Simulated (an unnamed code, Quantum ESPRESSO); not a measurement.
# Thickness dependence of 1T-CdBr2, part 4 of 7

Wanted: polarisability and band edges of 1T-CdBr2, layer by layer.

Quantum ESPRESSO 7.5; plane-wave DFT, PBE, GBRV ultrasoft pseudopotentials; geometry by the unnamed code with PAW datasets.

So far. Step 6 (Potential by pp.x, 1 layer): The slope in the vacuum is 0.100 eV/Å for an applied 0.10 V/Å, as it should be. Step 7 (Band structure, 1 layer: no field): Along this path the valence top lies at Γ and the conduction bottom at Γ.

## (9) Geometry from the unnamed code, 2 layers

Level of this step: plane-wave DFT, PBE-D3(BJ), unnamed-code PAW (unnamed code).

System of this step: 1T-CdBr2, 2 layers, AA stacking. The cell holds 6 atoms: 4 Br and 2 Cd. Its edges and angles: a = 4.070 Å, b = 4.070 Å, c = 24.638 Å, α = 90.0°, β = 90.0°, γ = 120.0°. It derives from CdBr2. Vacuum lies along c.

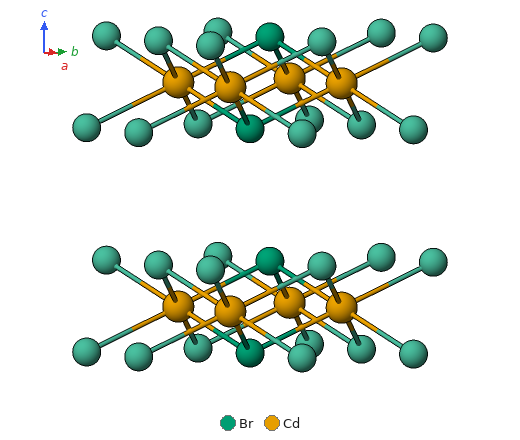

The cell of this step (bromine teal, cadmium orange). Some periodic images of atoms are drawn too.

Input file input.yaml:

```yaml
crystal:
  lattice:
    - [4.07, 0.0, 0.0]
    - [-2.035, 3.5247233934, 0.0]
    - [0.0, 0.0, 24.637945443]
  atoms:
    - { symbol: Br, position: [0.6666666667, 0.3333333333, 0.3449962993] }
    - { symbol: Cd, position: [0.0, 0.0, 0.3890132147] }
    - { symbol: Br, position: [0.3333333333, 0.6666666667, 0.4330301301] }
    - { symbol: Br, position: [0.6666666667, 0.3333333333, 0.5669698699] }
    - { symbol: Cd, position: [0.0, 0.0, 0.6109867853] }
    - { symbol: Br, position: [0.3333333333, 0.6666666667, 0.6550037007] }
kpoints:
  mp_grid: { grid: [6, 6, 1] }
hamiltonian:
  xc: pbe
  dispersion: d3bj
scf:
  occupations: { method: fermi_dirac, width: 0.05 }
  convergence: { dr2_threshold: 1.0e-08 }
efield:
  axis: 3
  dipole_correction: true
  ramp_position: 0.97
  ramp_width: 0.04
relax:
  f_tol: 0.01
  cell: { fix: [c, alpha, beta] }
output:
  write_potential: true
  write_density: true
  volumetric_format: npy
```

Run with:

```
$ dft run input.yaml --threads 4 --pin off --max-ram 8192MiB --backend cpu --events-out ev --progress --plain --runs-dir out
```

Numbers of over 12 decimals in the logs are rounded to 6 here.

What it wrote:

```text
[...]
Crystal: 6 atoms, lattice volume = 353.447 Å³
Basis set: ecut = 420 eV, 6887 PW (Γ), exchange–correlation on 60×60×360 points (8 copies of the dense FFT grid, shifted against one another)
Bands: 41, of which v1, the nominal top of the filled ones, is band 34 counted from 1 (33 counted from 0)
Symmetry: 6 space group operations
k-points: 7 of 36 (time reversal used)
[...]
SCF iter   1: F=—  HF=-27645.571085 eV  |F-HF|=—  |Δ(HF+E_count)|=         —  Δρ=6.21e-4  dr2=9.10e-4  ethr=1.77e-3  p=-0.000 e·Å  D=-1.26e-5 V/Å  ΔV_dip=0.00 eV  dr2_dipole=2.10e-8  V_vac-E_F(+/−)=5.11/5.11 eV  ⟨swp⟩=13.1  Hψ=1598  notcnv=0  defer=2
[...]
SCF iter   7: F=-27645.576599 eV  HF=-27645.576599 eV  |F-HF|=1.61e-9  |Δ(HF+E_count)|=   6.89e-8  Δρ=1.01e-6  dr2=4.16e-9  ethr=1.47e-11  p=0.000 e·Å  D=2.42e-9 V/Å  ΔV_dip=-0.00 eV  dr2_dipole=2.26e-14  V_vac-E_F(+/−)=5.08/5.08 eV  ⟨swp⟩=8.0  Hψ=2219  notcnv=0
SCF 1 converged in 7 iterations: F = -27645.576599 eV  dr2 = 4.16e-9
[...]
relax step   1: F+E_penalty+E_count = -27645.57659859 eV  Δ(F+E_penalty+E_count) = +0.000e0 eV  max|allowed force component| = 3.241e0 eV/Å  Δτ_max = 0.0000 Å  P = +7.027 GPa  Ω = 353.447 Å³  fix = [c, alpha, beta]  reactions: c +6.186 GPa  (7 SCF iters, accepted)
Crystal: 6 atoms, lattice volume = 364.963 Å³
Basis set: ecut = 420 eV, 7031 PW (Γ), exchange–correlation on 60×60×360 points (8 copies of the dense FFT grid, shifted against one another)
[...]
SCF iter   8: F=-27647.627053 eV  HF=-27647.627053 eV  |F-HF|=7.20e-10  |Δ(HF+E_count)|=   1.61e-8  Δρ=1.03e-6  dr2=3.26e-9  ethr=1.47e-11  p=0.000 e·Å  D=9.94e-8 V/Å  ΔV_dip=-0.00 eV  dr2_dipole=1.31e-13  V_vac-E_F(+/−)=5.47/5.47 eV  ⟨swp⟩=9.1  Hψ=1941  notcnv=0
SCF 2 converged in 8 iterations: F = -27647.627053 eV  dr2 = 3.26e-9
[...]
relax step   2: F+E_penalty+E_count = -27647.62705336 eV  Δ(F+E_penalty+E_count) = -2.050e0 eV  max|allowed force component| = 1.370e0 eV/Å  Δτ_max = 0.1950 Å  P = +2.348 GPa  Ω = 364.963 Å³  energy of the carried Pulay correction = -1.074e-3 eV  fix = [c, alpha, beta]  reactions: c +3.126 GPa  (8 SCF iters, accepted)
Crystal: 6 atoms, lattice volume = 360.163 Å³
Basis set: ecut = 420 eV, 6959 PW (Γ), exchange–correlation on 60×60×360 points (8 copies of the dense FFT grid, shifted against one another)
[...]
SCF iter   8: F=-27648.138090 eV  HF=-27648.138090 eV  |F-HF|=6.48e-10  |Δ(HF+E_count)|=   1.13e-8  Δρ=7.35e-7  dr2=1.61e-9  ethr=1.47e-11  p=0.000 e·Å  D=5.12e-8 V/Å  ΔV_dip=-0.00 eV  dr2_dipole=9.25e-15  V_vac-E_F(+/−)=5.59/5.59 eV  ⟨swp⟩=9.0  Hψ=1943  notcnv=0
SCF 3 converged in 8 iterations: F = -27648.138090 eV  dr2 = 1.61e-9
relax step   3: F+E_penalty+E_count = -27648.13808984 eV  Δ(F+E_penalty+E_count) = -5.110e-1 eV  max|allowed force component| = 4.787e-1 eV/Å  Δτ_max = 0.1955 Å  P = +0.695 GPa  Ω = 360.163 Å³  energy of the carried Pulay correction = -6.335e-4 eV  fix = [c, alpha, beta]  reactions: c +1.519 GPa  (8 SCF iters, accepted)
[...]
relax step   4: F+E_penalty+E_count = -27648.25077303 eV  Δ(F+E_penalty+E_count) = -1.127e-1 eV  max|allowed force component| = 1.294e-1 eV/Å  Δτ_max = 0.1945 Å  P = +0.062 GPa  Ω = 355.533 Å³  energy of the carried Pulay correction = -1.989e-4 eV  fix = [c, alpha, beta]  reactions: c +0.635 GPa  (8 SCF iters, accepted)
[...]
relax step   5: F+E_penalty+E_count = -27648.29952234 eV  Δ(F+E_penalty+E_count) = -4.875e-2 eV  max|allowed force component| = 5.628e-2 eV/Å  Δτ_max = 0.1931 Å  P = -0.149 GPa  Ω = 349.757 Å³  energy of the carried Pulay correction = +3.567e-4 eV  fix = [c, alpha, beta]  reactions: c +0.149 GPa  (8 SCF iters, accepted)
[...]
relax step   6: F+E_penalty+E_count = -27648.31048733 eV  Δ(F+E_penalty+E_count) = -1.096e-2 eV  max|allowed force component| = 2.632e-2 eV/Å  Δτ_max = 0.0571 Å  P = -0.032 GPa  Ω = 345.117 Å³  energy of the carried Pulay correction = +8.141e-4 eV  fix = [c, alpha, beta]  reactions: c +0.135 GPa  (7 SCF iters, accepted)
[...]
relax step   7: F+E_penalty+E_count = -27648.31482003 eV  Δ(F+E_penalty+E_count) = -4.333e-3 eV  max|allowed force component| = 9.416e-3 eV/Å  Δτ_max = 0.0615 Å  P = -0.026 GPa  Ω = 341.805 Å³  energy of the carried Pulay correction = +1.147e-3 eV  fix = [c, alpha, beta]  reactions: c +0.011 GPa  (7 SCF iters, accepted)
[...]
relax step   8: F+E_penalty+E_count = -27648.31526548 eV  Δ(F+E_penalty+E_count) = -4.455e-4 eV  max|allowed force component| = 8.871e-3 eV/Å  Δτ_max = 0.0254 Å  P = +0.009 GPa  Ω = 340.730 Å³  energy of the carried Pulay correction = +1.256e-3 eV  fix = [c, alpha, beta]  reactions: c +0.011 GPa  (6 SCF iters, accepted)
Basis set: ecut = 420 eV, 6743 PW (Γ), exchange–correlation on 54×54×360 points (8 copies of the dense FFT grid, shifted against one another)
[...]
SCF iter   4: F=-27648.314107 eV  HF=-27648.314107 eV  |F-HF|=4.66e-10  |Δ(HF+E_count)|=   4.51e-8  Δρ=6.12e-7  dr2=4.16e-10  ethr=1.47e-11  p=0.000 e·Å  D=1.69e-7 V/Å  ΔV_dip=-0.00 eV  dr2_dipole=3.03e-14  V_vac-E_F(+/−)=5.60/5.60 eV  ⟨swp⟩=13.9  Hψ=2192  notcnv=0
SCF 9 converged in 4 iterations: F = -27648.314107 eV  dr2 = 4.16e-10
relax step   9: F+E_penalty+E_count = -27648.31410713 eV  Δ(F+E_penalty+E_count) = +1.158e-3 eV  max|allowed force component| = 8.908e-3 eV/Å  Δτ_max = 0.0000 Å  P = +0.008 GPa  Ω = 340.730 Å³  fix = [c, alpha, beta]  reactions: c +0.010 GPa  stress off target by 7.45e-3 GPa on what of the cell is left free  SCF on the basis re-selected at this cell (its energy is not comparable with the rows above)  (4 SCF iters)
[...]
SCF converged after 4 iterations
Free energy (F): -27648.314107 eV
[...]
Internal energy: -27648.314107 eV  (E = F + TS)
E sigma→0 (E₀):  -27648.314107 eV
Fermi energy:    0.174924 eV
Dipole field:    D = -0.000000 V/Å  (p = -0.000000 e·Å, saw-weighted, corrected)
Work function:   Φ+ = 5.6019 eV   Φ− = 5.6019 eV
[...]
--- Forces (eV/Å), atoms counted from 1 ---
  atom   1  Br     0.00000000    -0.00000000    -0.00890778
  atom   2  Cd     0.00000000     0.00000000     0.00585339
  atom   3  Br     0.00000000     0.00000000     0.00477907
  atom   4  Br     0.00000000    -0.00000000    -0.00477816
  atom   5  Cd    -0.00000000    -0.00000000    -0.00585497
  atom   6  Br     0.00000000     0.00000000     0.00890843
  max |Σ_I F_I| component: 1.85e-8 eV/Å
--- Stress (GPa, compression-positive) ---
        0.007445       0.000000      -0.000000
        0.000000       0.007445       0.000000
       -0.000000       0.000000       0.009959
  P = ⅓ Tr σ = 0.0083 GPa (0.083 kbar)
--- Band table (eV; the first three rows and the last of 7) ---
  k-point 0: bands = [... 30 lower, -1.4784, -1.4784, -1.4175, -1.4175, 1.6481, 2.2454, 3.9455, 4.0172, ... 3 higher]
  k-point 1: bands = [... 30 lower, -2.0282, -1.6725, -1.5203, -1.4335, 2.4145, 2.6677, 4.7400, 4.8357, ... 3 higher]
  k-point 2: bands = [... 30 lower, -1.9471, -1.6519, -1.6089, -1.4863, 2.5035, 2.7840, 4.6312, 4.9010, ... 3 higher]
  k-point 6: bands = [... 30 lower, -2.0550, -2.0550, -1.7007, -1.7007, 2.7939, 3.0731, 5.7705, 5.7705, ... 3 higher]
--- Relaxed structure (8 steps of the walk, 8 accepted, 1 SCFs on fresh bases) ---
[...]
cell:  # Å, volume = 340.7304 Å³
    - [3.996114, -5.468648510162356e-18, 0]
    - [-1.998057, 3.460736, 0]
    - [0, 0, 24.637945443]
  atoms:
    - { symbol: Br, position: [0.666667, 0.333333, 0.307667] }
    - { symbol: Cd, position: [0, 0, 0.371942] }
    - { symbol: Br, position: [0.333333, 0.666667, 0.436002] }
    - { symbol: Br, position: [0.666667, 0.333333, 0.563998] }
    - { symbol: Cd, position: [0, 0, 0.628058] }
    - { symbol: Br, position: [0.333333, 0.666667, 0.692333] }
```

Run time: 20 s. Hardware: 4 threads of Arm Neoverse V1, shared host; peak memory 0.74 GiB.

The steps of the relaxation:

```csv
step,energy less that of the first step (eV),largest force component (eV/Å),pressure (GPa),volume (Å³)
1,0.0000,3.2415,7.03,353.45
2,-2.0505,1.3703,2.35,364.96
3,-2.5615,0.4787,0.70,360.16
4,-2.6742,0.1294,0.06,355.53
5,-2.7229,0.0563,-0.15,349.76
6,-2.7339,0.0263,-0.03,345.12
7,-2.7382,0.0094,-0.03,341.81
8,-2.7387,0.0089,0.01,340.73
9*,-2.7375,0.0089,0.01,340.73
```

Relaxation steps marked * repeat the geometry before them on a plane-wave basis chosen anew for their cell, so energy and pressure can jump there.

Forces are held to the 6 operations that the run works with; a distortion that breaks them can't arise in this run.

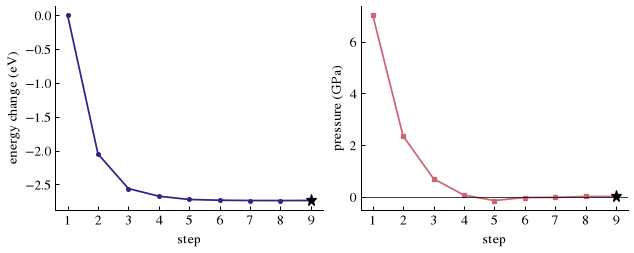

Energy and pressure along the relaxation. Stars mark steps on a basis chosen anew.

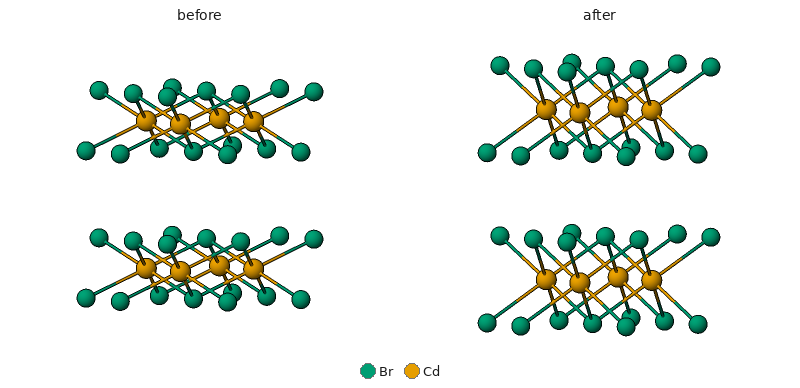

Before and after, at one scale.

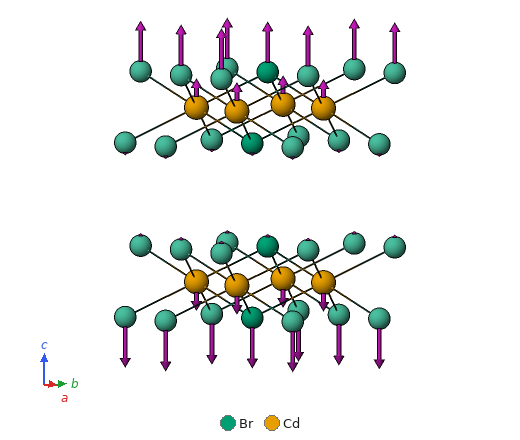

Displacements in the relaxation, exaggerated, measured against the changing cell; the longest in the cell stands for 0.92 Å. Some periodic images of atoms are drawn too.

```csv
cell as run,before,after,change
a (Å),4.070,3.996,-1.8 %
b (Å),4.070,3.996,-1.8 %
```

The atoms that moved most (Å, along periodic axes as changes of fractional coordinates times the final cell, across vacuum about the mean position):

```csv
atom,dx,dy,dz,length
Br1,0.000,0.000,-0.920,0.920
Br6,0.000,0.000,0.920,0.920
Cd5,0.000,0.000,0.421,0.421
Cd2,0.000,0.000,-0.421,0.421
Br4,0.000,0.000,-0.073,0.073
Br3,0.000,0.000,0.073,0.073
```

Final coordinates:

```cif
data_structure
_symmetry_space_group_name_H-M 'P 1'
_symmetry_Int_Tables_number 1
_cell_length_a 3.9961
_cell_length_b 3.9961
_cell_length_c 24.6379
_cell_angle_alpha 90.000
_cell_angle_beta 90.000
_cell_angle_gamma 120.000
_cell_volume 340.73
loop_
_atom_site_label
_atom_site_type_symbol
_atom_site_fract_x
_atom_site_fract_y
_atom_site_fract_z
_atom_site_occupancy
Br1 Br 0.66667 0.33333 0.30767 1
Cd2 Cd 0.00000 0.00000 0.37194 1
Br3 Br 0.33333 0.66667 0.43600 1
Br4 Br 0.66667 0.33333 0.56400 1
Cd5 Cd 0.00000 0.00000 0.62806 1
Br6 Br 0.33333 0.66667 0.69233 1
```

Read from the output:

```
free energy                                                      : -27648.3141 eV
Fermi energy                                                     : 0.1749 eV
gap by band count                                                : 3.066 eV
dipole along the normal                                          : -1.91e-8 e·Å
vacuum level at the upper face over a Fermi level inside the gap : 5.602 eV
vacuum level at the lower face over a Fermi level inside the gap : 5.602 eV
```

## (10) Ground state, 2 layers: no field

Level of this step: plane-wave DFT, PBE, GBRV ultrasoft pseudopotentials (Quantum ESPRESSO 7.5).

Input file n2.f0.in:

```
&control
  prefix = 'n2.f0'
  outdir = './out'
  pseudo_dir = './pseudo'
  calculation = 'scf'
  tprnfor = .true.
  tefield = .true.
  dipfield = .true.
/
&system
  ibrav = 0
  nat = 6
  ntyp = 2
  ecutwfc = 40
  ecutrho = 200
  occupations = 'smearing'
  smearing = 'fd'
  degauss = 0.004
  edir = 3
  emaxpos = 0.97
  eopreg = 0.04
  eamp = 0.0
  nbnd = 30
/
&electrons
  conv_thr = 1e-09
  mixing_beta = 0.4
  electron_maxstep = 120
  mixing_mode = 'plain'
/
ATOMIC_SPECIES
  Br  79.9040  br_pbe_v1.4.uspp.F.UPF
  Cd  112.4140  cd_pbe_v1.uspp.F.UPF
CELL_PARAMETERS angstrom
  3.99611418982070 -0.00000000000000 0.00000000000000
  -1.99805709491035 3.46073640480820 0.00000000000000
  0.00000000000000 0.00000000000000 24.63794544300000
ATOMIC_POSITIONS crystal
  Br  0.666666666667 0.333333333333 0.307667450825
  Cd  0.000000000000 0.000000000000 0.371942344887
  Br  0.333333333333 0.666666666667 0.436002209482
  Br  0.666666666667 0.333333333333 0.563997788683
  Cd  -0.000000000000 -0.000000000000 0.628057658545
  Br  0.333333333333 0.666666666667 0.692332547579
K_POINTS automatic
  6 6 1 0 0 0
```

Run with:

```
$ OMP_NUM_THREADS=1 mpirun -n 4 pw.x -nk 2 -in n2.f0.in > n2.f0.out
```

What it wrote:

```text
[banner, memory and clock lines left out]
Program PWSCF v.7.5 starts
[...]
number of electrons       =        52.00
     number of Kohn-Sham states=           30
     kinetic-energy cutoff     =      40.0000  Ry
     charge density cutoff     =     200.0000  Ry
[...]
number of k points=    20  Fermi-Dirac smearing, width (Ry)=  0.0040
[...]
Dense  grid:   109457 G-vectors     FFT dimensions: (  36,  36, 216)
[...]
negative rho (up, down):  4.878E-02 0.000E+00
[...]
Starting wfcs are   34 randomized atomic wfcs
[...]
negative rho (up, down):  4.834E-02 0.000E+00
[...]
estimated scf accuracy    <       0.06240666 Ry
[...]
negative rho (up, down):  4.855E-02 0.000E+00
[...]
estimated scf accuracy    <       0.01039524 Ry
[...]
negative rho (up, down):  4.879E-02 0.000E+00
[...]
estimated scf accuracy    <       0.00252777 Ry
[...]
negative rho (up, down):  4.889E-02 0.000E+00
[...]
estimated scf accuracy    <       0.00029909 Ry
[...]
negative rho (up, down):  4.892E-02 0.000E+00
[...]
estimated scf accuracy    <       0.00004137 Ry
[...]
negative rho (up, down):  4.897E-02 0.000E+00
[...]
estimated scf accuracy    <       0.00000494 Ry
[...]
negative rho (up, down):  4.899E-02 0.000E+00
[...]
estimated scf accuracy    <       0.00000044 Ry
[...]
negative rho (up, down):  4.900E-02 0.000E+00
[...]
estimated scf accuracy    <       0.00000002 Ry
[...]
negative rho (up, down):  4.900E-02 0.000E+00
[...]
Total length         44.6966 bohr
[...]
estimated scf accuracy    <          5.1E-09 Ry
[...]
negative rho (up, down):  4.900E-02 0.000E+00
[...]
Computed dipole along edir(3) :
        Dipole               -0.0001 Ry au,         -0.0003 Debye
        Dipole field         -0.0000 Ry au,
        Potential amp.        0.0001 Ry
        Total length         44.6966 bohr
[...]
the Fermi energy is    -0.2480 ev
!    total energy              =    -417.21789736 Ry
     estimated scf accuracy    <          6.2E-10 Ry
     smearing contrib. (-TS)   =      -0.00000000 Ry
     internal energy E=F+TS    =    -417.21789736 Ry
[...]
one-electron contribution =   -1566.45220491 Ry
     hartree contribution      =     806.68432982 Ry
     xc contribution           =    -183.39669629 Ry
     ewald contribution        =     525.94667402 Ry
     electric field correction =       0.00000000 Ry
     convergence has been achieved in  10 iterations
     negative rho (up, down):  4.900E-02 0.000E+00
[...]
Total force =     0.006776     Total SCF correction =     0.000098
[...]
```

Read from the output:

```
free energy                          : -5676.5387 eV
Fermi energy                         : -0.248 eV
dipole along the normal              : -6.25e-5 e·Å
valence top, on the run's zero       : -1.790 eV
conduction bottom, on the run's zero : 1.256 eV
gap by band count                    : 3.046 eV
```

## (11) Potential by pp.x, 2 layers

Input file n2.f0.pot.in:

```
&inputpp
  prefix = 'n2.f0'
  outdir = './out'
  filplot = 'n2.f0.pot.dat'
  plot_num = 11
/
```

Run with:

```
$ OMP_NUM_THREADS=1 mpirun -n 4 pp.x -in n2.f0.pot.in > n2.f0.pot.out
```

Read from the output:

```
slope of the potential above                                          : 1.38e-5 eV/Å
upper vacuum line continued to the top atoms, over the valence top    : 7.186 eV
slope of the potential below                                          : 1.61e-6 eV/Å
lower vacuum line continued to the bottom atoms, over the valence top : 7.185 eV
vacuum level at the upper face over the valence top of the mesh       : 7.186 eV
vacuum level at the lower face over the valence top of the mesh       : 7.185 eV
```

## (12) Ground state, 2 layers: field 0.1 V/Å

n2.f1.in is the input of step 10 with these lines changed:

```diff
@@ -1,3 +1,3 @@
 &control
-  prefix = 'n2.f0'
+  prefix = 'n2.f1'
   outdir = './out'
@@ -21,3 +21,3 @@
   eopreg = 0.04
-  eamp = 0.0
+  eamp = 0.00194469
   nbnd = 30
@@ -29,2 +29,3 @@
   mixing_mode = 'plain'
+  startingpot = 'file'
 /
```

Run with:

```
$ cp -r out/n2.f0.save out/n2.f1.save
$ OMP_NUM_THREADS=1 mpirun -n 4 pw.x -nk 2 -in n2.f1.in > n2.f1.out
```

What it wrote:

```text
[banner, memory and clock lines left out]
Program PWSCF v.7.5 starts
[...]
number of electrons       =        52.00
     number of Kohn-Sham states=           30
     kinetic-energy cutoff     =      40.0000  Ry
     charge density cutoff     =     200.0000  Ry
[...]
number of k points=    20  Fermi-Dirac smearing, width (Ry)=  0.0040
[...]
Dense  grid:   109457 G-vectors     FFT dimensions: (  36,  36, 216)
[...]
The initial density is read from file :
[...]
negative rho (up, down):  4.900E-02 0.000E+00
[...]
Starting wfcs are   34 randomized atomic wfcs
[...]
negative rho (up, down):  4.896E-02 0.000E+00
[...]
estimated scf accuracy    <       0.00514537 Ry
[...]
negative rho (up, down):  4.895E-02 0.000E+00
[...]
estimated scf accuracy    <       0.00579419 Ry
[...]
negative rho (up, down):  4.893E-02 0.000E+00
[...]
estimated scf accuracy    <       0.00000777 Ry
[...]
negative rho (up, down):  4.896E-02 0.000E+00
[...]
estimated scf accuracy    <       0.00000216 Ry
[...]
negative rho (up, down):  4.898E-02 0.000E+00
[...]
estimated scf accuracy    <       0.00000007 Ry
[...]
negative rho (up, down):  4.899E-02 0.000E+00
[...]
estimated scf accuracy    <       0.00000003 Ry
[...]
negative rho (up, down):  4.900E-02 0.000E+00
[...]
estimated scf accuracy    <          7.0E-09 Ry
[...]
negative rho (up, down):  4.900E-02 0.000E+00
[...]
Computed dipole along edir(3) :
        Dipole                0.1335 Ry au,          0.3394 Debye
        Dipole field          0.0007 Ry au,
        E field amplitude [Ha a.u.]:  1.9447E-03
        Potential amp.        0.1086 Ry
        Total length         44.6966 bohr
[...]
the Fermi energy is    -0.2487 ev
!    total energy              =    -417.21815702 Ry
     estimated scf accuracy    <          6.1E-10 Ry
     smearing contrib. (-TS)   =      -0.00000000 Ry
     internal energy E=F+TS    =    -417.21815702 Ry
[...]
one-electron contribution =   -1566.45146451 Ry
     hartree contribution      =     806.68370391 Ry
     xc contribution           =    -183.39664855 Ry
     ewald contribution        =     525.94667402 Ry
     electric field correction =      -0.00042189 Ry
     convergence has been achieved in   8 iterations
     negative rho (up, down):  4.900E-02 0.000E+00
[...]
Total force =     0.007410     Total SCF correction =     0.000076
[...]
```

Read from the output:

| Quantity | Value |
| --- | --- |
| free energy | -5676.5422 eV |
| Fermi energy | -0.2487 eV |
| dipole along the normal | 0.07066 e·Å |
| valence top, on the run's zero | -1.712 eV |
| conduction bottom, on the run's zero | 1.258 eV |
| gap by band count | 2.970 eV |

## (13) Potential by pp.x, 2 layers

Input file n2.f1.pot.in:

```
&inputpp
  prefix = 'n2.f1'
  outdir = './out'
  filplot = 'n2.f1.pot.dat'
  plot_num = 11
/
```

Run with:

```
$ OMP_NUM_THREADS=1 mpirun -n 4 pp.x -in n2.f1.pot.in > n2.f1.pot.out
```

This step gave:

- slope of the potential above: 0.1000 eV/Å
- upper vacuum line continued to the top atoms, over the valence top: 7.135 eV
- slope of the potential below: 0.10000 eV/Å
- lower vacuum line continued to the bottom atoms, over the valence top: 7.112 eV

The slope in the vacuum is 0.100 eV/Å for an applied 0.10 V/Å, as it should be.

(Continued in part 5 of 7.)

[Logs are printed without paths, hosts, clocks, repeated set-up lines and the standing remarks that a program may print on its own settings, such as how far it seeks lower states.]

[Hosts, paths, dates, database ids (printed as entryN), source tags and the programs' standing remarks are cut or masked in the printed files.]

[Maps of the electrostatic potential energy from the unnamed code leave out the sawtooth potential of an applied field or a dipole correction, so their vacuum need not be flat; planar profiles and work functions include it.]
